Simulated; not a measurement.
# Scatterers in a linear Si chain, part 2 of 4

Aim: how strongly do single defects scatter electrons in this chain?

DFT PBE, plane waves, PAW; relaxation of a chain's period (the session's first sound run).

So far. Step 2 (The relaxed wire): The cell's length comes to 2.224 Å with no moment.

### 3. The wire at its relaxed period

This step: DFT PBE, plane waves, PAW; channels and complex bands of a perfect chain.

At the relaxed period the Bloch states of the perfect chain are found at each energy: those that move forward count the open channels, and those that decay describe how a disturbance dies away inside the wire itself. An energy step of 0.035 eV is under the 0.039 eV that the program asks for its thermal average at 300 K.

Contents of input.yaml:

```yaml
crystal:
  lattice:
    - [7.5, 0.0, 0.0]
    - [0.0, 7.5, 0.0]
    - [0.0, 0.0, 2.22435777]
  atoms:
    - { symbol: Si, position: [0.5, 0.5, 0.0] }
kpoints:
  mp_grid: { grid: [1, 1, 36] }
scf:
  occupations: { method: fermi_dirac, width: 0.05 }
hamiltonian:
  xc: pbe
output:
  transmission:
    e_range: [-2, 2]
    de: 0.035
    kmesh: [1, 1]
    reduced_basis: true
    leads: [[0, 0]]
```

Command:

```sh
dft run input.yaml --threads 4 --pin off --max-ram 8192MiB --backend cpu --events-out ev --progress --plain --runs-dir out
```

Numbers of over 12 decimals in the logs are rounded to 6 here.

Log:

```text
[...]
Crystal: 1 atoms, lattice volume = 125.120 Å³
Basis set: ecut = 420 eV, 2463 PW (Γ)
Bands: 6, of which v1, the nominal top of the filled ones, is band 2 counted from 1 (1 counted from 0)
Symmetry: 16 space group operations
[...]
k-points: 19 of 36
[...]
SCF iter   1: F=—  HF=-633.779103 eV  |F-HF|=—  |Δ(HF+E_count)|=         —  Δρ=4.06e-3  dr2=1.91e-2  ethr=1.77e-3  ⟨swp⟩=6.6  Hψ=1281  notcnv=0
[...]
SCF iter   6: F=-633.779094 eV  HF=-633.779094 eV  |F-HF|=8.64e-10  |Δ(HF+E_count)|=   4.91e-8  Δρ=5.67e-7  dr2=4.67e-10  ethr=9.36e-10  ⟨swp⟩=2.3  Hψ=604  notcnv=0
SCF 1 converged in 6 iterations: F = -633.779094 eV  dr2 = 4.67e-10
[...]
transmission: 3 of 18 steps passed
transmission: 6 of 18 steps passed
[...]
transmission: 18 of 18 steps passed
SCF converged after 6 iterations
Free energy (F): -633.779094 eV
[...]
Internal energy: -633.772347 eV  (E = F + TS)
E sigma→0 (E₀):  -633.775721 eV
Entropy (-TS):   -0.006746 eV (-6.746 meV/atom)
Fermi energy:    -3.266974 eV
[...]
--- Band table (eV; the first three rows and the last of 19) ---
[...]
--- Transmission ---
  basis      : 497 plane waves across, 3 finite elements along
  points     : 1, standing for a mesh of 1 x 1
  filling    : by the input's occupations and mesh, since the crystals that have channels conduct as metals do. If one of these is a semiconductor, that mesh has misplaced its level
  energies   : 115 from -2.000000 to 1.990000 eV about the Fermi level, 0.035000 eV apart; the leads are filled to 0.000000 eV, and channels, transmission and decay are at -0.005000 eV
  crystal 0  : Si1, at the sites [0, 0], period 2.2244 Å: whole cells are its period
    offset         : up to 0.0000 Å between an atom of the period and one for which it stands
    filled         : 27.7 meV over the level at which it is neutral
    channels       : 3.000000e0 a spin
    conductance    : 4.1323e14 S/m² at 300 K; may be off by some 0.0 % by where its bands' edges are placed, 0.0 % from the distance to neutral
```

Run time: 3.9 s. Hardware: 4 threads of Intel Xeon Platinum 8375C at 2.90GHz (Ice Lake), shared host; peak memory 0.45 GiB; 12 s of CPU time.

The column dr2 measures how far the density is from self-consistency, as an energy; F and HF (Harris–Foulkes) agree once it is small.

This step gave:

```
energy at zero smearing                                  : -633.7757 eV
channels at the energy nearest the Fermi level, one spin : 3
conductance of the lead as this run defines it           : 3.000 G₀
band gap                                                 : 0 eV
```

The open channels of the lead, one spin by energy, zero at the Fermi level:

| energy (eV) | open channels of the lead, one spin |
| --- | --- |
| -1.405 | 0 |
| -1.195 | 2 |
| -0.985 | 3 |
| -0.810 | 3 |
| -0.600 | 3 |
| -0.390 | 3 |
| -0.215 | 3 |
| -0.005 | 3 |
| 0.205 | 3 |
| 0.415 | 3 |
| 0.590 | 3 |
| 0.800 | 3 |
| 1.010 | 3 |
| 1.185 | 3 |
| 1.395 | 3 |
| 1.605 | 3 |
| 1.815 | 3 |

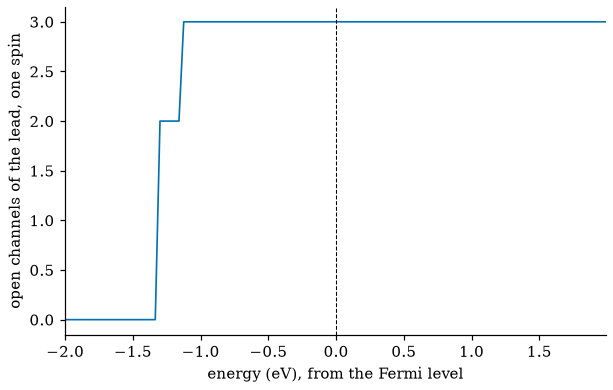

Open channels of the lead, one spin against energy.

The slowest values at each energy, most degenerate partners merged, listed up to 1.5 1/Å. Table of Im kz of the slowest decaying states by energy, zero at the Fermi level:

| energy (eV) | decay 1 (Å⁻¹) | decay 2 (Å⁻¹) | decay 3 (Å⁻¹) | decay 4 (Å⁻¹) |
| --- | --- | --- | --- | --- |
| -2.000 | 0.115 | 0.443 | 1.21 | 1.36 |
| -1.510 | 0.0853 | 0.236 | 1.16 | 1.31 |
| -0.985 | 1.10 | 1.26 | 1.36 | 1.45 |
| -0.495 | 1.04 | 1.20 | 1.31 | 1.41 |
| -0.005 | 0.974 | 1.15 | 1.26 | 1.36 |
| 0.485 | 0.906 | 1.09 | 1.21 | 1.31 |
| 1.010 | 0.825 | 1.02 | 1.15 | 1.25 |
| 1.500 | 0.742 | 0.960 | 1.09 | 1.20 |

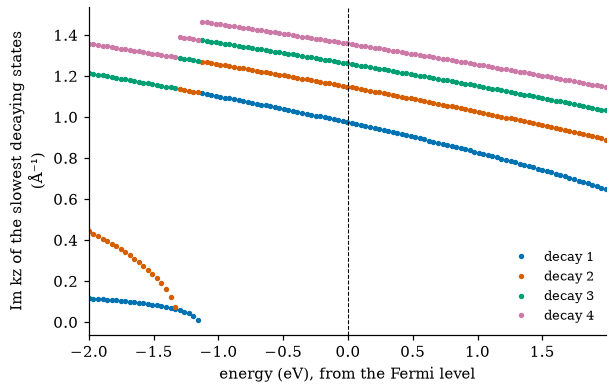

Im kz of the slowest decaying states, plotted against energy.

By hand: the program gives 4.1323 × 10^14 S/m² over the cell's cross-section of 56.25 Å² = 5.625 × 10^-19 m², so one cell conducts 2.324 × 10^-4 S. Divided by G0 = 2e²/h = 7.748 × 10^-5 S this is 3.00 G0, a resistance of 4.30 kΩ.

At the computed energy nearest the Fermi level there are 3 channels a spin, and the thermal average gives 3.00 G₀.

### 4. Relaxation of the scattering region, 15 atoms

This step: DFT PBE, plane waves, PAW; relaxation of a junction in a chain, ends held.

System of this step: linear Si chain, one Si replaced by Ba. The cell holds 15 atoms: 14 Si and 1 Ba. Cell: a = 7.500 Å, b = 7.500 Å, c = 35.237 Å, α = 90.0°, β = 90.0°, γ = 90.0°. Regions: held atoms, 7 atoms (7 Si); free atoms, 8 atoms (7 Si and 1 Ba). Vacuum lies along a and b. The structure's axis is c.

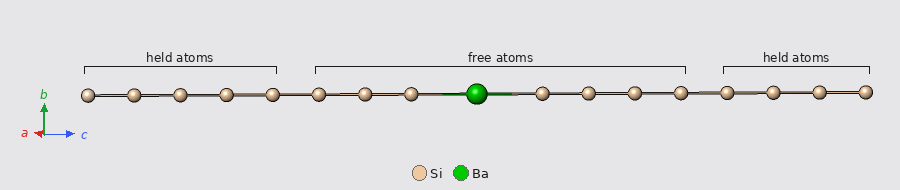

The cell of this step (silicon light orange, barium green). Some periodic images of atoms are drawn too.

8 atoms at the defect are free to relax, while 7 stay where the perfect chain has them, so that the ends still repeat as a lead.

Contents of input.yaml:

```yaml
crystal:
  lattice:
    - [7.5, 0.0, 0.0]
    - [0.0, 7.5, 0.0]
    - [0.0, 0.0, 35.2373665501]
  atoms:
    - { symbol: Si, position: [0.5, 0.5, 0.0] }
    - { symbol: Si, position: [0.5, 0.5, 0.063124972] }
    - { symbol: Si, position: [0.5, 0.5, 0.126249944] }
    - { symbol: Si, position: [0.5, 0.5, 0.189374915] }
    - { symbol: Si, position: [0.5, 0.5, 0.252499887] }
    - { symbol: Si, position: [0.5, 0.5, 0.315624859] }
    - { symbol: Si, position: [0.5, 0.5, 0.378749831] }
    - { symbol: Ba, position: [0.5, 0.5, 0.468437514] }
    - { symbol: Si, position: [0.5, 0.5, 0.558125197] }
    - { symbol: Si, position: [0.5, 0.5, 0.621250169] }
    - { symbol: Si, position: [0.5, 0.5, 0.684375141] }
    - { symbol: Si, position: [0.5, 0.5, 0.747500113] }
    - { symbol: Si, position: [0.5, 0.5, 0.810625085] }
    - { symbol: Si, position: [0.5, 0.5, 0.873750056] }
    - { symbol: Si, position: [0.5, 0.5, 0.936875028] }
kpoints:
  mp_grid: { grid: [1, 1, 2] }
scf:
  occupations: { method: fermi_dirac, width: 0.05 }
hamiltonian:
  xc: pbe
relax:
  constraints: [{ sites: [0, 1, 2, 3, 12, 13, 14] }]
  f_tol: 0.03
  max_steps: 40
```

Log:

```text
Warning: crystal.symmetry: narrowed to the stabiliser of the relax constraints — unitary ops 16 → 8; lowered at sites 3, 11 (the operations that carried what is held of a site onto what its image site leaves free; the constrained walk keeps no symmetry that its constraints do not admit)
[...]
Crystal: 15 atoms, lattice volume = 1982.102 Å³
Basis set: ecut = 420 eV, 38789 PW (Γ), exchange–correlation on 108×108×480 points (8 copies of the dense FFT grid, shifted against one another)
Bands: 48, of which v1, the nominal top of the filled ones, is band 33 counted from 1 (32 counted from 0)
Symmetry: 8 space group operations
k-points: 2
[...]
SCF iter   1: F=—  HF=-14822.719774 eV  |F-HF|=—  |Δ(HF+E_count)|=         —  Δρ=3.90e-3  dr2=2.94e0  ethr=1.77e-3  ⟨swp⟩=16.5  Hψ=702  notcnv=0  defer=1
[...]
SCF iter   8: F=-14822.629127 eV  HF=-14822.629131 eV  |F-HF|=4.71e-6  |Δ(HF+E_count)|=   6.61e-7  Δρ=8.46e-6  dr2=6.94e-6  ethr=3.41e-8  ⟨swp⟩=5.0  Hψ=344  notcnv=0
SCF 1 converged in 8 iterations: F = -14822.629127 eV  dr2 = 6.94e-6
[...]
relax step   1: F+E_penalty+E_count = -14822.62912666 eV  Δ(F+E_penalty+E_count) = +0.000e0 eV  max|allowed force component| = 8.189e-1 eV/Å  Δτ_max = 0.0000 Å  (8 SCF iters, dr2 threshold 2.25e-5 eV, accepted)
[...]
SCF iter   6: F=-14822.681789 eV  HF=-14822.681797 eV  |F-HF|=8.34e-6  |Δ(HF+E_count)|=   1.57e-5  Δρ=1.48e-5  dr2=1.63e-5  ethr=6.35e-8  ⟨swp⟩=3.0  Hψ=382  notcnv=0
SCF 2 converged in 6 iterations: F = -14822.681789 eV  dr2 = 1.63e-5
[...]
relax step   2: F+E_penalty+E_count = -14822.68178871 eV  Δ(F+E_penalty+E_count) = -5.266e-2 eV  max|allowed force component| = 4.008e-1 eV/Å  Δτ_max = 0.0351 Å  (6 SCF iters, dr2 threshold 4.19e-5 eV, accepted)
SCF iter   1: F=—  HF=-14822.710599 eV  |F-HF|=—  |Δ(HF+E_count)|=         —  Δρ=1.11e-3  dr2=1.06e-1  ethr=2.12e-3  ⟨swp⟩=4.0  Hψ=179  notcnv=0  defer=1
[...]
SCF iter   8: F=-14822.699135 eV  HF=-14822.699137 eV  |F-HF|=1.65e-6  |Δ(HF+E_count)|=   1.26e-7  Δρ=3.74e-6  dr2=1.88e-6  ethr=1.52e-8  ⟨swp⟩=4.5  Hψ=296  notcnv=0
SCF 3 converged in 8 iterations: F = -14822.699135 eV  dr2 = 1.88e-6
relax step   3: F+E_penalty+E_count = -14822.69913521 eV  Δ(F+E_penalty+E_count) = -1.735e-2 eV  max|allowed force component| = 6.785e-2 eV/Å  Δτ_max = 0.0437 Å  (8 SCF iters, dr2 threshold 1.00e-5 eV, accepted)
SCF iter   1: F=—  HF=-14822.700339 eV  |F-HF|=—  |Δ(HF+E_count)|=         —  Δρ=2.45e-4  dr2=6.43e-3  ethr=1.14e-4  ⟨swp⟩=3.0  Hψ=158  notcnv=0  defer=1
[...]
SCF iter   9: F=-14822.699858 eV  HF=-14822.699858 eV  |F-HF|=2.38e-9  |Δ(HF+E_count)|=   5.05e-9  Δρ=2.47e-7  dr2=4.05e-9  ethr=1.52e-10  ⟨swp⟩=4.5  Hψ=296  notcnv=0
SCF 4 converged in 9 iterations: F = -14822.699858 eV  dr2 = 4.05e-9
relax step   4: F+E_penalty+E_count = -14822.69985786 eV  Δ(F+E_penalty+E_count) = -7.227e-4 eV  max|allowed force component| = 1.979e-2 eV/Å  Δτ_max = 0.0128 Å  (9 SCF iters, accepted)
SCF converged after 9 iterations
Free energy (F): -14822.699858 eV
[...]
Internal energy: -14822.553584 eV  (E = F + TS)
E sigma→0 (E₀):  -14822.626721 eV
Entropy (-TS):   -0.146274 eV (-9.752 meV/atom)
Fermi energy:    -2.720846 eV
[...]
--- Forces (eV/Å), atoms counted from 1 ---
  atom   1  Si    -0.00000000     0.00000000     0.11921534
  atom   2  Si    -0.00000000     0.00000000     0.00347649
  atom   3  Si     0.00000000     0.00000000     0.00932999
  atom   4  Si     0.00000000     0.00000000     0.42084082
  atom   5  Si    -0.00000000     0.00000000     0.00910434
  atom   6  Si     0.00000000     0.00000000    -0.00787491
  atom   7  Si     0.00000000     0.00000000     0.01279479
  atom   8  Ba     0.00000000     0.00000000     0.00625811
  atom   9  Si    -0.00000000     0.00000000    -0.01979298
  atom  10  Si    -0.00000000     0.00000000    -0.00273714
  atom  11  Si     0.00000000     0.00000000    -0.01262515
  atom  12  Si    -0.00000000     0.00000000    -0.00489377
  atom  13  Si     0.00000000     0.00000000    -0.50670618
  atom  14  Si     0.00000000     0.00000000     0.02859739
  atom  15  Si     0.00000000     0.00000000    -0.05497489
  max |Σ_I F_I| component: 1.22e-5 eV/Å
--- Relaxed structure (4 steps of the walk, 4 accepted, 0 SCFs on fresh bases) ---
  F+E_penalty+E_count = -14822.69985786 eV   max|allowed force component| = 1.979e-2 eV/Å
  atoms:
    - { symbol: Si, position: [0.5, 0.5, 6.666664720267334e-11] }
    - { symbol: Si, position: [0.5, 0.5, 0.063125] }
    - { symbol: Si, position: [0.5, 0.5, 0.126250] }
    - { symbol: Si, position: [0.5, 0.5, 0.189375] }
    - { symbol: Si, position: [0.5, 0.5, 0.251718] }
    - { symbol: Si, position: [0.5, 0.5, 0.315468] }
    - { symbol: Si, position: [0.5, 0.5, 0.376733] }
    - { symbol: Ba, position: [0.5, 0.5, 0.467269] }
    - { symbol: Si, position: [0.5, 0.5, 0.557654] }
    - { symbol: Si, position: [0.5, 0.5, 0.618907] }
    - { symbol: Si, position: [0.5, 0.5, 0.682857] }
    - { symbol: Si, position: [0.5, 0.5, 0.745353] }
    - { symbol: Si, position: [0.5, 0.5, 0.810625] }
    - { symbol: Si, position: [0.5, 0.5, 0.873750] }
    - { symbol: Si, position: [0.5, 0.5, 0.936875] }
```

Wall time 13 s (4 threads); peak memory 1.9 GiB.

Relaxation path:

| step | energy less that of the first step (eV) | largest force component (eV/Å) |
| --- | --- | --- |
| 1 | 0.0000 | 0.8189 |
| 2 | -0.0527 | 0.4008 |
| 3 | -0.0700 | 0.0678 |
| 4 | -0.0707 | 0.0198 |

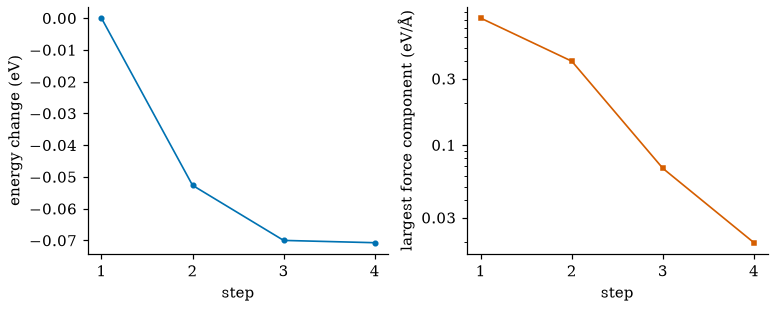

Energy and largest force along the relaxation.

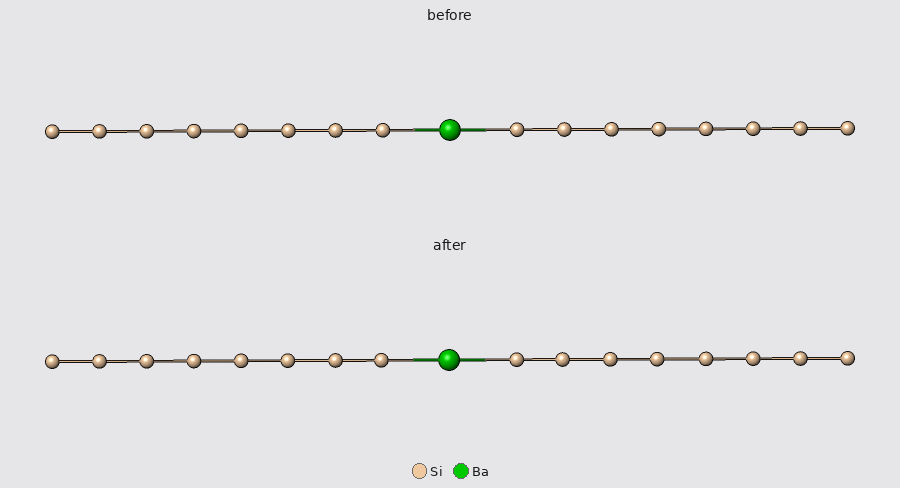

Before and after, at one scale.

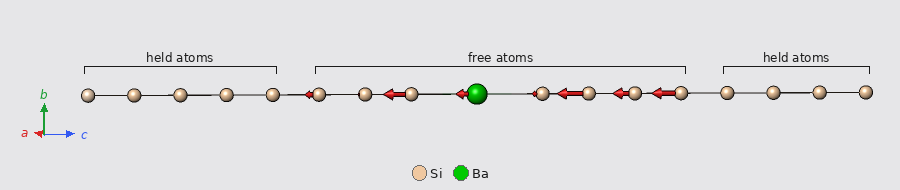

Displacements in the relaxation, exaggerated; the longest in the cell stands for 0.08 Å. Some periodic images of atoms are drawn too.

The atoms that moved most (Å):

| atom | dx | dy | dz | length |
| --- | --- | --- | --- | --- |
| Si10 | 0.000 | 0.000 | -0.083 | 0.083 |
| Si12 | 0.000 | 0.000 | -0.076 | 0.076 |
| Si7 | 0.000 | 0.000 | -0.071 | 0.071 |
| Si11 | 0.000 | 0.000 | -0.054 | 0.054 |
| Ba8 | 0.000 | 0.000 | -0.041 | 0.041 |
| Si5 | 0.000 | 0.000 | -0.028 | 0.028 |
| Si9 | 0.000 | 0.000 | -0.017 | 0.017 |
| Si6 | 0.000 | 0.000 | -0.006 | 0.006 |

This step gave:

```
energy at zero smearing : -14822.6267 eV
```

The largest force component on a free atom ends at 0.020 eV/Å, under the limit of 0.03. Ba ends nearest to Si at 3.18 Å and Si at 3.19 Å.

(Continued in part 3 of 4.)

[Logs are printed without paths, hosts, clocks, repeated set-up lines and the standing remarks that a program may print on its own settings, such as how far it seeks lower states.]

[Hosts, paths, dates, database ids (printed as entryN), source tags and the programs' standing remarks are cut or masked in the printed files.]
